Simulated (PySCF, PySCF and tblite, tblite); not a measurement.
# C₅H₈O₄: a path driven as rotation about a bond, and NMR exchange, part 2 of 2

PySCF and tblite. Atoms count from 0.

## (9) Shieldings, saddle of leg 1: PBE0/pcSseg-1

Job settings and geometry (Å):

```
{"job": {"kind": "nmr", "xc": "PBE0", "basis": "pcSseg-1", "pop": false}, "charge": 0, "multiplicity": 1}
C      2.305107    -0.356318     1.472920
O      1.445490     0.364788     0.600774
C      0.956726    -0.317449    -0.448624
O      1.205242    -1.477644    -0.648868
C      0.148366     0.559932    -1.329411
C     -1.158858     0.817576    -1.281727
O     -1.720403     1.639878    -2.192043
O     -2.099288     0.366369    -0.416584
C     -1.724896    -0.513727     0.620080
H      1.757368    -1.163659     1.964619
H      2.667484     0.360569     2.205128
H      3.136342    -0.788379     0.912475
H      0.704719     1.028697    -2.125090
H     -2.668344     1.692682    -2.008644
H     -1.279324    -1.427277     0.221059
H     -2.647901    -0.755276     1.144852
H     -1.027830    -0.030763     1.309083
```

The program printed:

```text
coarse grid: 14736 points
cycle   1  E = -495.3017605837  dE =  1.641e+00  |g| = 1.100e+00  |ddm| = 3.715e+00
cycle   2  E = -494.9278938887  dE =  3.739e-01  |g| = 1.813e+00  |ddm| = 1.762e+00
cycle   3  E = -495.4989692265  dE = -5.711e-01  |g| = 3.349e-01  |ddm| = 1.266e+00
cycle   4  E = -495.5191778332  dE = -2.021e-02  |g| = 9.917e-02  |ddm| = 2.749e-01
cycle   5  E = -495.5207502124  dE = -1.572e-03  |g| = 2.739e-02  |ddm| = 6.495e-02
cycle   6  E = -495.5208982020  dE = -1.480e-04  |g| = 6.969e-03  |ddm| = 2.329e-02
cycle   7  E = -495.5209061344  dE = -7.932e-06  |g| = 2.575e-03  |ddm| = 5.258e-03
final grid: 143848 points
cycle   8  E = -495.6157141243  dE = -3.535e-05  |g| = 1.739e-02  |ddm| = 4.100e-02
cycle   9  E = -495.6156200696  dE =  9.405e-05  |g| = 2.841e-02  |ddm| = 2.640e-02
cycle  10  E = -495.6157671019  dE = -1.470e-04  |g| = 2.806e-03  |ddm| = 1.790e-02
cycle  11  E = -495.6157686849  dE = -1.583e-06  |g| = 5.801e-04  |ddm| = 2.063e-03
cycle  12  E = -495.6157687337  dE = -4.877e-08  |g| = 2.531e-04  |ddm| = 5.039e-04
cycle  13  E = -495.6157687462  dE = -1.249e-08  |g| = 6.790e-05  |ddm| = 2.145e-04
cycle  14  E = -495.6157687471  dE = -8.855e-10  |g| = 2.122e-05  |ddm| = 6.087e-05
converged SCF energy = -495.6157687471

GIAO shielding tensors (ppm)
atom      isotropic    diamagn.    paramagn.     s11        s22        s33       span
  0 C      133.355     243.390    -110.035    104.377    118.371    177.317     72.939
  1 O      120.926     402.307    -281.381    -72.845    213.913    221.710    294.555
  2 C       11.043     253.319    -242.276    -90.499     52.171     71.455    161.954
  3 O     -146.752     403.519    -550.272   -465.967   -272.167    297.877    763.844
  4 C      115.014     256.519    -141.505     58.892    134.098    152.051     93.159
  5 C       20.878     248.500    -227.622    -67.289     48.759     81.164    148.453
  6 O      204.937     387.630    -182.693    169.362    177.054    268.396     99.033
  7 O      215.305     398.034    -182.729    113.312    233.789    298.813    185.501
  8 C      130.919     250.620    -119.701    104.328    106.700    181.729     77.401
  9 H       27.996      29.867      -1.871     23.983     26.521     33.483      9.500
 10 H       27.961      28.199      -0.238     24.225     26.322     33.335      9.109
 11 H       27.687      27.939      -0.251     24.008     25.443     33.610      9.602
 12 H       27.060      29.808      -2.748     24.049     28.103     29.028      4.979
 13 H       28.061      30.776      -2.714     21.363     26.028     36.792     15.428
 14 H       27.593      32.510      -4.917     23.930     27.587     31.263      7.333
 15 H       27.900      29.661      -1.761     23.719     26.442     33.540      9.821
 16 H       27.774      33.583      -5.809     23.840     27.608     31.875      8.035
```

It took 21 s on 1 thread of Intel Xeon 6975P-C, shared host; peak memory 0.86 GiB.

This run: HOMO -6.47 eV, LUMO 0.14 eV; dipole 2.92 D.

## (10) Shieldings, end: PBE0/pcSseg-1

Job settings and geometry (Å):

```
{"job": {"kind": "nmr", "xc": "PBE0", "basis": "pcSseg-1", "pop": false}, "charge": 0, "multiplicity": 1}
C      1.980608    -1.145827     1.312247
O      0.969167    -0.759855     0.395103
C      1.215436     0.379020    -0.299811
O      2.236157     1.008059    -0.155213
C      0.187657     0.702032    -1.278977
C     -1.140038     0.482103    -1.292885
O     -1.816465     0.729812    -2.429667
O     -1.993254     0.113967    -0.321073
C     -1.613393     0.146133     1.038816
H      1.705471    -2.134002     1.673011
H      2.034858    -0.436982     2.141985
H      2.951697    -1.174629     0.814382
H      0.579515     1.173627    -2.167387
H     -2.762303     0.605365    -2.266110
H     -1.089429    -0.768709     1.317829
H     -2.542765     0.229672     1.601552
H     -0.974061     1.007754     1.243048
```

The program printed:

```text
coarse grid: 14736 points
cycle   1  E = -495.3052694225  dE =  1.647e+00  |g| = 1.104e+00  |ddm| = 3.715e+00
cycle   2  E = -494.8809652108  dE =  4.243e-01  |g| = 1.866e+00  |ddm| = 2.203e+00
cycle   3  E = -495.5040140816  dE = -6.230e-01  |g| = 3.560e-01  |ddm| = 1.677e+00
cycle   4  E = -495.5267924494  dE = -2.278e-02  |g| = 9.966e-02  |ddm| = 3.063e-01
cycle   5  E = -495.5282942628  dE = -1.502e-03  |g| = 3.008e-02  |ddm| = 6.797e-02
cycle   6  E = -495.5284753593  dE = -1.811e-04  |g| = 7.719e-03  |ddm| = 2.670e-02
cycle   7  E = -495.5284862918  dE = -1.093e-05  |g| = 2.764e-03  |ddm| = 6.829e-03
cycle   8  E = -495.5284878515  dE = -1.560e-06  |g| = 7.654e-04  |ddm| = 2.340e-03
final grid: 143848 points
cycle   9  E = -495.6232327989  dE = -3.106e-05  |g| = 1.585e-02  |ddm| = 2.925e-02
cycle  10  E = -495.6231703495  dE =  6.245e-05  |g| = 2.453e-02  |ddm| = 2.409e-02
cycle  11  E = -495.6232763791  dE = -1.060e-04  |g| = 2.666e-03  |ddm| = 1.614e-02
cycle  12  E = -495.6232777442  dE = -1.365e-06  |g| = 4.895e-04  |ddm| = 1.930e-03
cycle  13  E = -495.6232777799  dE = -3.566e-08  |g| = 2.066e-04  |ddm| = 4.469e-04
cycle  14  E = -495.6232777879  dE = -7.960e-09  |g| = 6.467e-05  |ddm| = 1.942e-04
cycle  15  E = -495.6232777888  dE = -9.168e-10  |g| = 1.797e-05  |ddm| = 6.592e-05
converged SCF energy = -495.6232777888

GIAO shielding tensors (ppm)
atom      isotropic    diamagn.    paramagn.     s11        s22        s33       span
  0 C      134.755     243.101    -108.346    105.330    120.765    178.169     72.839
  1 O      142.667     403.998    -261.331    -27.002    204.048    250.953    277.955
  2 C       15.578     251.059    -235.481    -80.973     54.947     72.760    153.733
  3 O      -95.356     402.807    -498.163   -366.468   -223.931    304.331    670.799
  4 C      112.705     253.929    -141.224     64.419    128.993    144.703     80.284
  5 C       13.285     249.501    -236.216    -77.082     36.613     80.325    157.407
  6 O      187.057     387.727    -200.670    138.836    167.996    254.339    115.503
  7 O      199.900     397.974    -198.074     79.516    240.772    279.411    199.896
  8 C      125.208     249.100    -123.892     99.350    101.512    174.761     75.410
  9 H       28.094      28.986      -0.892     24.261     26.503     33.519      9.258
 10 H       28.088      29.271      -1.183     24.074     26.048     34.142     10.068
 11 H       27.464      28.129      -0.665     23.600     25.367     33.424      9.824
 12 H       26.988      29.947      -2.960     22.644     28.477     29.843      7.199
 13 H       27.528      30.915      -3.388     21.170     25.592     35.821     14.651
 14 H       26.797      32.669      -5.872     22.071     27.370     30.948      8.877
 15 H       27.691      29.390      -1.699     23.315     26.389     33.369     10.054
 16 H       28.213      32.250      -4.036     25.212     27.503     31.925      6.712
```

Wall time 27 s (1 thread of Intel Xeon 6975P-C, shared host); peak memory 0.88 GiB.

This run: HOMO -6.72 eV, LUMO -0.29 eV; dipole 4.18 D.

## (11) Single-point energy, minimum 1: PBE0/pcSseg-1

Job settings and geometry (Å):

```
{"job": {"kind": "sp", "xc": "PBE0", "basis": "pcSseg-1", "pop": false}, "charge": 0, "multiplicity": 1}
C      2.039182    -0.418579     1.642742
O      1.040519     0.141301     0.804772
C      1.177437    -0.119263    -0.519651
O      2.097473    -0.771963    -0.950878
C      0.175680     0.533147    -1.350404
C     -1.107536     0.863189    -1.114087
O     -1.742933     1.640068    -2.010656
O     -1.959425     0.490680    -0.142757
C     -1.671141    -0.600214     0.706780
H      1.867558    -0.011794     2.636418
H      3.032511    -0.145146     1.281728
H      1.960250    -1.508280     1.655655
H      0.553120     0.835734    -2.315371
H     -2.671658     1.724151    -1.751289
H     -1.169577    -1.399092     0.156070
H     -2.636009    -0.948907     1.074087
H     -1.045040    -0.287245     1.543092
```

The program printed:

```text
coarse grid: 14736 points
cycle   1  E = -495.3054405733  dE =  1.647e+00  |g| = 1.103e+00  |ddm| = 3.714e+00
cycle   2  E = -494.8817138819  dE =  4.237e-01  |g| = 1.865e+00  |ddm| = 2.203e+00
cycle   3  E = -495.5041272344  dE = -6.224e-01  |g| = 3.555e-01  |ddm| = 1.676e+00
cycle   4  E = -495.5268369934  dE = -2.271e-02  |g| = 9.964e-02  |ddm| = 3.059e-01
cycle   5  E = -495.5283386928  dE = -1.502e-03  |g| = 3.004e-02  |ddm| = 6.798e-02
cycle   6  E = -495.5285193992  dE = -1.807e-04  |g| = 7.716e-03  |ddm| = 2.668e-02
cycle   7  E = -495.5285303216  dE = -1.092e-05  |g| = 2.766e-03  |ddm| = 6.836e-03
cycle   8  E = -495.5285318836  dE = -1.562e-06  |g| = 7.654e-04  |ddm| = 2.342e-03
final grid: 143848 points
cycle   9  E = -495.6232773049  dE = -2.666e-05  |g| = 1.601e-02  |ddm| = 2.777e-02
cycle  10  E = -495.6232144734  dE =  6.283e-05  |g| = 2.470e-02  |ddm| = 2.435e-02
cycle  11  E = -495.6233215951  dE = -1.071e-04  |g| = 2.670e-03  |ddm| = 1.618e-02
cycle  12  E = -495.6233229662  dE = -1.371e-06  |g| = 4.799e-04  |ddm| = 1.931e-03
cycle  13  E = -495.6233230008  dE = -3.455e-08  |g| = 2.005e-04  |ddm| = 4.355e-04
cycle  14  E = -495.6233230083  dE = -7.511e-09  |g| = 6.203e-05  |ddm| = 1.890e-04
cycle  15  E = -495.6233230091  dE = -8.361e-10  |g| = 1.836e-05  |ddm| = 6.372e-05
converged SCF energy = -495.6233230091
```

Run time: 12 s. Hardware: 1 thread of Intel Xeon 6975P-C, shared host; peak memory 0.68 GiB.

In short: HOMO -6.72 eV, LUMO -0.29 eV; dipole 4.18 D.

Single-point energy, saddle of leg 2: PBE0/pcSseg-1:

Job settings and geometry (Å):

```
{"job": {"kind": "sp", "xc": "PBE0", "basis": "pcSseg-1", "pop": false}, "charge": 0, "multiplicity": 1}
C      2.070090    -0.814298     1.442388
O      0.972951    -0.373662     0.658261
C      1.299479     0.141738    -0.551556
O      2.451826     0.210360    -0.914278
C      0.204934     0.604013    -1.384399
C     -1.140522     0.677149    -1.303741
O     -1.770094     1.206837    -2.370998
O     -2.064043     0.341888    -0.388817
C     -1.763712    -0.243562     0.861779
H      1.645650    -1.196791     2.367656
H      2.751177     0.014914     1.644901
H      2.622300    -1.597671     0.919068
H      0.579507     0.993711    -2.321562
H     -2.723894     1.209669    -2.204670
H     -1.268368    -1.205851     0.737252
H     -2.730267    -0.381931     1.344936
H     -1.137013     0.413486     1.463780
```

The program printed:

```text
coarse grid: 14736 points
cycle   1  E = -495.3005000319  dE =  1.649e+00  |g| = 1.111e+00  |ddm| = 3.724e+00
cycle   2  E = -494.8354668813  dE =  4.650e-01  |g| = 1.910e+00  |ddm| = 2.513e+00
cycle   3  E = -495.5018709573  dE = -6.664e-01  |g| = 3.685e-01  |ddm| = 1.982e+00
cycle   4  E = -495.5263436963  dE = -2.447e-02  |g| = 1.020e-01  |ddm| = 3.318e-01
cycle   5  E = -495.5279018840  dE = -1.558e-03  |g| = 3.146e-02  |ddm| = 7.177e-02
cycle   6  E = -495.5281015951  dE = -1.997e-04  |g| = 8.132e-03  |ddm| = 2.825e-02
cycle   7  E = -495.5281140822  dE = -1.249e-05  |g| = 2.789e-03  |ddm| = 7.087e-03
cycle   8  E = -495.5281156074  dE = -1.525e-06  |g| = 8.245e-04  |ddm| = 2.372e-03
final grid: 143848 points
cycle   9  E = -495.6225898857  dE = -2.374e-05  |g| = 1.590e-02  |ddm| = 3.149e-02
cycle  10  E = -495.6225262795  dE =  6.361e-05  |g| = 2.468e-02  |ddm| = 2.559e-02
cycle  11  E = -495.6226334177  dE = -1.071e-04  |g| = 2.904e-03  |ddm| = 1.739e-02
cycle  12  E = -495.6226350024  dE = -1.585e-06  |g| = 4.763e-04  |ddm| = 2.186e-03
cycle  13  E = -495.6226350376  dE = -3.524e-08  |g| = 1.821e-04  |ddm| = 4.226e-04
cycle  14  E = -495.6226350440  dE = -6.344e-09  |g| = 5.767e-05  |ddm| = 1.892e-04
cycle  15  E = -495.6226350447  dE = -7.408e-10  |g| = 1.644e-05  |ddm| = 6.048e-05
converged SCF energy = -495.6226350447
```

It took 11 s on 1 thread of Intel Xeon 6975P-C, shared host; peak memory 0.66 GiB.

In short: HOMO -6.77 eV, LUMO -0.41 eV; dipole 4.79 D.

## (12) The path in numbers

Job settings and geometry (Å):

```
{"job": {"smiles": "COC(=O)C=C(O)OC", "charge": 0, "mult": 1, "motion": "rotation", "what": "diene or enone", "atoms": [2, 4], "drives": [{"terms": [["t", [1, 2, 4, 5], 0.25], ["t", [1, 2, 4, 12], 0.25], ["t", [3, 2, 4, 5], 0.25], ["t", [3, 2, 4, 12], 0.25]], "by": 180, "n": 12}], "study": "path", "level": {"kind": "nmr", "xc": "PBE0", "basis": "pcSseg-1"}, "fields": [200, 500, 800], "first": 5, "seed": 19, "kind": "path"}, "charge": 0, "multiplicity": 1}
C      2.880037    -0.335122     1.286364
O      2.012049     0.464185     0.502381
C      0.847999    -0.116839     0.135505
O      0.568639    -1.250967     0.463217
C      0.101725     0.787095    -0.716592
C     -1.178003     0.750059    -1.147231
O     -1.541048     1.631351    -2.096936
O     -2.230335     0.008986    -0.780956
C     -2.232468    -0.725819     0.431592
H      2.424889    -0.558710     2.254300
H      3.789656     0.245037     1.419144
H      3.095245    -1.277119     0.776864
H      0.692110     1.591784    -1.126128
H     -2.484628     1.520769    -2.283571
H     -1.483224    -1.517386     0.423201
H     -3.233739    -1.144447     0.510446
H     -2.035901    -0.060828     1.275849
```

The program printed:

```text
stationary points (kcal/mol above the start)
  n  kind          group   xTB      DFT    lowest mode
  0  minimum      C1       0.00     0.00      50.3
  1  saddle       C1       5.23     8.20     -86.4
  2  intermediate C1       3.02     3.46      53.1
  3  saddle       Cs       4.27     4.10     -44.7
  4  minimum      C1       3.02     3.49      52.0

GFN2-xTB energies: T/K, barrier G, reaction G (kcal/mol), k forward, k back (1/s)
 150.00     5.00     3.00   1.35e+05   3.19e+09
 200.00     5.10     3.03   8.36e+06    1.7e+10
 250.00     5.22     3.06      1e+08   4.72e+10
 298.15     5.35     3.08   5.05e+08   9.22e+10
 350.00     5.49     3.11   1.77e+09   1.56e+11
 400.00     5.63     3.14   4.38e+09   2.28e+11
 500.00     5.93     3.20   1.58e+10   3.96e+11

PBE0/pcSseg-1 + D3(BJ) energies: T/K, barrier G, reaction G (kcal/mol), k forward, k back (1/s)
 150.00     7.97     3.47       7.72   8.86e+05
 200.00     8.07     3.50   6.28e+03   4.19e+07
 250.00     8.19     3.53   3.59e+05   4.36e+08
 298.15     8.32     3.56   4.98e+06   2.01e+09
 350.00     8.46     3.59    3.8e+07    6.6e+09
 400.00     8.60     3.62   1.65e+08   1.56e+10
 500.00     8.90     3.67    1.3e+09   5.23e+10
```

Barriers by level (kcal/mol; entropies in cal/(mol K)). Zero-point and thermal terms come from xTB in every row. ΔG‡ leaves symmetry out; the rate counts one path and all 2 saddles; effective ΔG‡, where given, is the barrier that would give that rate by Eyring's equation alone:

```tsv
level	ΔE‡	with zero-point	ΔH‡	ΔS‡	ΔG‡ (298 K)	ΔE of reaction	k at 298 K (1/s)	effective ΔG‡
GFN2-xTB	5.23	4.82	4.41	-3.1	5.35	3.02	5e+08	5.58
PBE0/pcSseg-1 + D3(BJ)	8.20	7.79	7.38	-3.1	8.32	3.49	5e+06	8.32
```

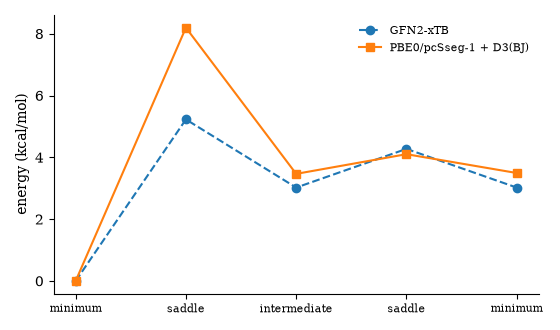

The xTB stationary points, at both levels.

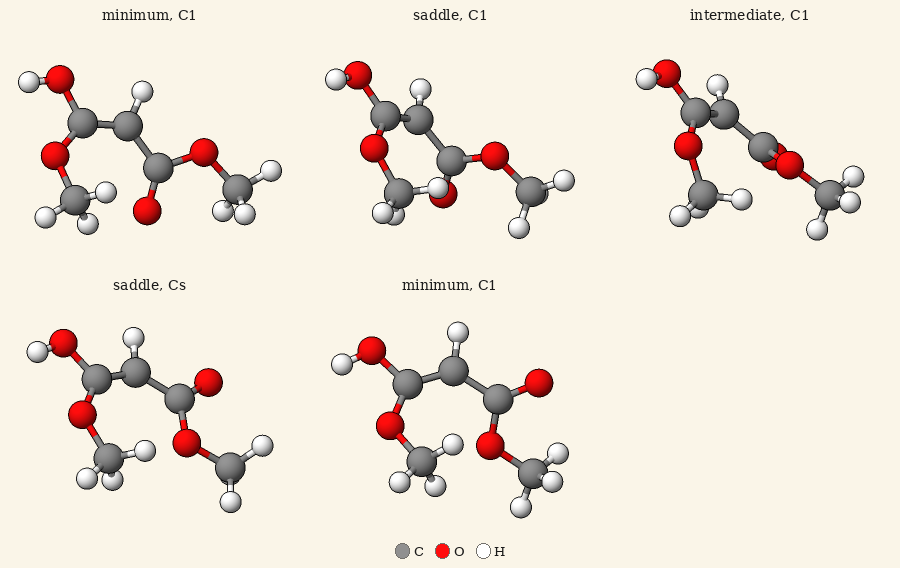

The stationary points in order.

Sites that the driver pairs across this motion, and where their lines would merge (no couplings; faster rotations or exchange between molecules can average them sooner):

```tsv
nucleus	sites: shielding (ppm)	proton frequency (MHz)	spread (Hz)	coalescence (K)	lines at 298 K
¹⁷O	O3: -79.1; O3 (end): -95.4	800	1760	not given	–
¹⁷O	O1: 149.7; O1 (end): 142.7	800	759	not given	–
¹⁷O	O7: 193.0; O7 (end): 199.9	800	750	not given	–
¹⁷O	O6: 181.6; O6 (end): 187.1	800	593	not given	–
¹³C	C2: 13.3; C2 (end): 15.6	800	454	not given	–
¹H	H14, H15, H16: 27.04; H14, H15, H16 (end): 27.57	800	424	not given	–
¹³C	C0: 133.7; C0 (end): 134.8	800	205	not given	–
¹³C	C5: 12.5; C5 (end): 13.3	800	154	not given	–
```

A dash: the driver gave no coalescence for this row (it judged the minor form too scarce).

Rows that set an atom against itself at the end compare its shielding in the two forms.

Lines of quadrupolar nuclei are broad, so their coalescence could hardly be seen.

## (13) Outcome

This closing draws on all 2 parts.

| quantity | value |
| --- | --- |
| barrier (PBE0/pcSseg-1 + D3(BJ)) | ΔE‡ 8.2, ΔG‡(298 K) 8.3 kcal/mol |
| barrier (GFN2-xTB) | ΔE‡ 5.2 kcal/mol |
| rate at 298 K | 5e+06 s⁻¹ |
| end of the path | 3.5 kcal/mol from the start |

**Reading.** The barrier is 8.2 kcal/mol at the DFT level (xTB: 5.2); with thermal terms and the count of paths the DFT value gives a rate of 5e+06 s⁻¹ at 298 K. An error of 1.4 kcal/mol changes that rate tenfold.
